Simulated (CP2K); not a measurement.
# CH3FOSi (SMILES F[SiH]1CO1) at GFN2-xTB

Aim: the energy difference between two shapes of CH3FOSi at GFN2-xTB, from 2 runs. 

The calculation is run with CP2K 2026.2.

2 further runs of the same task are left out: 1 that didn't finish, 1 set aside as unsound or not needed.

## Step 1: The molecule

CH3FOSi has 7 atoms, charge 0, and is taken as a singlet. SMILES: `F[SiH]1CO1`. Geometry: relaxed at GFN2-xTB.

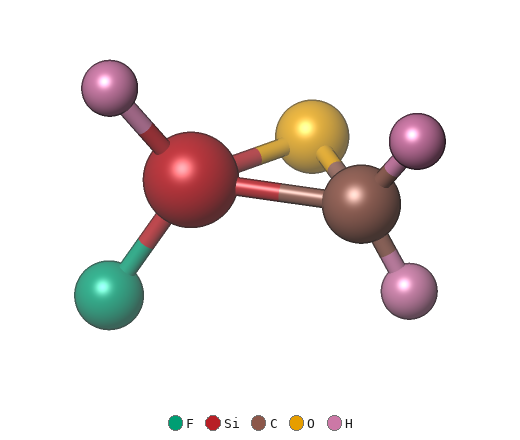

The structure, seen from a chosen angle (fluorine teal, silicon red, carbon brown, oxygen amber, hydrogen pink).

## Step 2: Energy and gradient at GFN2-xTB

mol.inp

```
&GLOBAL
  PROJECT mol
  RUN_TYPE ENERGY_FORCE
  PRINT_LEVEL MEDIUM
&END GLOBAL

&FORCE_EVAL
  METHOD QUICKSTEP
  &DFT
    &QS
      METHOD XTB
      EPS_DEFAULT 1.0E-10
      &XTB
        GFN_TYPE TBLITE
        &TBLITE
          METHOD GFN2
        &END TBLITE
        CHECK_ATOMIC_CHARGES F
      &END XTB
    &END QS
    &POISSON
      PERIODIC NONE
      POISSON_SOLVER ANALYTIC
    &END POISSON
    &SCF
      SCF_GUESS ATOMIC
      EPS_SCF 1.0E-07
      MAX_SCF 150
      ADDED_MOS 4
      &DIAGONALIZATION
        ALGORITHM STANDARD
      &END DIAGONALIZATION
      &MIXING
        METHOD DIRECT_P_MIXING
        ALPHA 0.4
      &END MIXING
      &SMEAR ON
        METHOD FERMI_DIRAC
        ELECTRONIC_TEMPERATURE [K] 300
      &END SMEAR
    &END SCF
    ! extra output
    &PRINT
      &MOMENTS
        PERIODIC F
        REFERENCE COM
        MAX_MOMENT 1
      &END MOMENTS
      &MO ON
        ENERGIES T
        OCCUPATION_NUMBERS T
        NDIGITS 6
        &EACH
          QS_SCF 0
        &END EACH
        ADD_LAST NUMERIC
      &END MO
      &HIRSHFELD OFF
      &END HIRSHFELD
    &END PRINT
  &END DFT
  &SUBSYS
    ! vacuum box
    &CELL
      ABC 15.9 13.9 15.3
      PERIODIC NONE
    &END CELL
    &COORD
      F     -2.117370    -0.038810     0.319850
      Si    -0.728360     0.135000    -0.458070
      C      0.836210     0.037200     0.498120
      O      0.318140    -1.103770    -0.308130
      H     -0.940880     0.780190    -1.715220
      H      1.780290     0.391140     0.111190
      H      0.851970    -0.200940     1.552270
    &END COORD
    &TOPOLOGY
      &CENTER_COORDINATES
      &END CENTER_COORDINATES
    &END TOPOLOGY
  &END SUBSYS
  &PRINT
    &FORCES ON
    &END FORCES
  &END PRINT
&END FORCE_EVAL
```

Command:

```sh
$ OMP_NUM_THREADS=1 cp2k.psmp -i mol.inp -o mol.out
```

Output, shortened:

```text
CP2K| version string:                                       CP2K version 2026.2
[...]
 GLOBAL| Method name                                                        CP2K
[...]
 GLOBAL| Run type                                                   ENERGY_FORCE
[...]
                             - Atoms:                                          7
[...]
                             - Spherical basis functions:                     24
[...]
 Number of electrons:                                                         24
[...]
  *** SCF run converged in    20 steps ***
[...]
  Fermi energy:                                                -0.24846562196891
[...]
 TB_DIPOLE| Moment [Debye]          0.32788071       2.35378849      -0.62810152
 TB_DIPOLE| Derivative [a.u.]       0.00000000       0.00000000       0.00000000
[...]
 ENERGY| Total FORCE_EVAL ( QS ) energy [hartree]            -14.238028515227221
 FORCES| Atomic forces [hartree/bohr]
 FORCES|   Atom     x               y               z               |f|
 FORCES|      1 -1.29371058E-04 -2.80792196E-05  2.69356890E-05   1.35095687E-04
 FORCES|      2  1.28974150E-04 -1.50038856E-06  1.90683671E-04   2.30210436E-04
 FORCES|      3  2.01904681E-05 -5.07414936E-06 -1.55014760E-04   1.56406450E-04
 FORCES|      4  2.99312331E-05  9.20596291E-06  2.37638083E-05   3.93109024E-05
 FORCES|      5 -6.75217870E-06  4.84968704E-05 -1.37915442E-04   1.46349607E-04
 FORCES|      6 -1.24406886E-05 -8.42181226E-06  8.06340286E-06   1.70503994E-05
 FORCES|      7 -3.05319257E-05 -1.46272635E-05  4.34836306E-05   5.51088146E-05
 FORCES| Sum    -9.46508497E-17  1.09297743E-16 -3.51688080E-17
 FORCES| Total atomic force                                       1.48800622E-16
[...]
```

It took 1.2 s on 1 thread of Intel Xeon Platinum 8375C at 2.90GHz (Ice Lake), shared host; peak memory 0.19 GiB.

## Step 3: The distorted shape, same level

mol.inp

```
&GLOBAL
   PROJECT_NAME mol
   RUN_TYPE ENERGY_FORCE
   PRINT_LEVEL MEDIUM
&END
&FORCE_EVAL
   METHOD QS
   &DFT
      CHARGE 0
      MULTIPLICITY 1
      &QS
         METHOD XTB
         EPS_DEFAULT 1.0E-10
         &XTB
            GFN_TYPE TBLITE
            &TBLITE
               METHOD GFN2
            &END
            CHECK_ATOMIC_CHARGES F
         &END
      &END
      &POISSON
         PERIODIC NONE
         POISSON_SOLVER ANALYTIC
      &END
      # self-consistent field
      &SCF
         SCF_GUESS ATOMIC
         EPS_SCF 1.0E-07
         MAX_SCF 150
         ADDED_MOS 4
         &DIAGONALIZATION
            ALGORITHM STANDARD
         &END
         &MIXING
            METHOD DIRECT_P_MIXING
            ALPHA 0.4
         &END
         &SMEAR ON
            METHOD FERMI_DIRAC
            ELECTRONIC_TEMPERATURE [K] 300
         &END
      &END
      # extra output
      &PRINT
         &MOMENTS
            PERIODIC F
            REFERENCE COM
            MAX_MOMENT 1
         &END
         &MO ON
            ENERGIES T
            OCCUPATION_NUMBERS T
            NDIGITS 6
            &EACH
               QS_SCF 0
            &END
            ADD_LAST NUMERIC
         &END
         &HIRSHFELD OFF
         &END
      &END
   &END
   # structure
   &SUBSYS
      # box in angstrom
      &CELL
         ABC [angstrom] 15.9 13.9 15.3
         PERIODIC NONE
      &END
      &COORD
         F     -2.143351    -0.045724     0.347830
         Si    -0.737926     0.143630    -0.492364
         C      0.846808     0.041238     0.495540
         O      0.348459    -1.110577    -0.321798
         H     -0.928801     0.766656    -1.713582
         H      1.799784     0.394473     0.116193
         H      0.864586    -0.193752     1.563487
      &END
      &TOPOLOGY
         &CENTER_COORDINATES
         &END
      &END
   &END
   &PRINT
      &FORCES ON
      &END
   &END
&END
```

Command:

```sh
$ OMP_NUM_THREADS=1 cp2k.psmp mol.inp > mol.out
```

Output, shortened:

```text
CP2K| version string:                                       CP2K version 2026.2
[...]
 GLOBAL| Method name                                                        CP2K
[...]
 GLOBAL| Run type                                                   ENERGY_FORCE
[...]
                             - Atoms:                                          7
[...]
                             - Spherical basis functions:                     24
[...]
 Number of electrons:                                                         24
[...]
  *** SCF run converged in    21 steps ***
[...]
  Fermi energy:                                                -0.25693953330659
[...]
 TB_DIPOLE| Moment [Debye]          0.35360390       2.50052808      -0.85604545
 TB_DIPOLE| Derivative [a.u.]       0.00000000       0.00000000       0.00000000
[...]
 ENERGY| Total FORCE_EVAL ( QS ) energy [hartree]            -14.234438188749403
 FORCES| Atomic forces [hartree/bohr]
 FORCES|   Atom     x               y               z               |f|
 FORCES|      1  1.95695716E-02  2.65154572E-03 -1.28061496E-02   2.35371259E-02
 FORCES|      2  1.15141426E-02 -2.80842678E-02  4.38749496E-02   5.33508461E-02
 FORCES|      3 -9.64779526E-03 -4.10193524E-03 -4.53649045E-03   1.14230281E-02
 FORCES|      4 -1.20982846E-02  1.86852060E-02  1.37196065E-03   2.23021903E-02
 FORCES|      5 -4.58634602E-03  9.99456266E-03 -2.06216204E-02   2.33704318E-02
 FORCES|      6 -3.11456389E-03 -1.76436939E-04  6.66398132E-04   3.18994118E-03
 FORCES|      7 -1.63672449E-03  1.03132560E-03 -7.94904789E-03   8.18106729E-03
 FORCES| Sum     1.19262239E-17  2.32019265E-17 -5.72458747E-17
 FORCES| Total atomic force                                       6.29098910E-17
[...]
```

It took 0.97 s on 1 thread of Intel Xeon Platinum 8375C at 2.90GHz (Ice Lake), shared host; peak memory 0.19 GiB.

## Step 4: Summary of results

At GFN2-xTB:

| quantity | value |
| --- | --- |
| first shape: total energy | -14.23803 Eh |
| first shape: dipole moment (from atomic charges alone) | 2.46 D |
| first shape: HOMO energy | -10.86 eV |
| first shape: LUMO energy | -5.87 eV |
| first shape: HOMO–LUMO gap | 5.00 eV |
| first shape: largest force on an atom | 0.012 eV/Å |
| distorted shape: total energy | -14.23444 Eh |
| distorted shape: dipole moment (from atomic charges alone) | 2.67 D |
| distorted shape: HOMO energy | -10.83 eV |
| distorted shape: LUMO energy | -6.10 eV |
| distorted shape: HOMO–LUMO gap | 4.74 eV |
| distorted shape: largest force on an atom | 2.743 eV/Å |
| energy change with the atoms displaced | 0.098 eV |

With the atoms displaced the energy rises by 0.10 eV (9.4 kJ/mol). The dipole (first shape) comes from point charges on the atoms alone, without atomic dipoles, so it is partial. The dipole (distorted shape) comes from point charges on the atoms alone, without atomic dipoles, so it is partial.
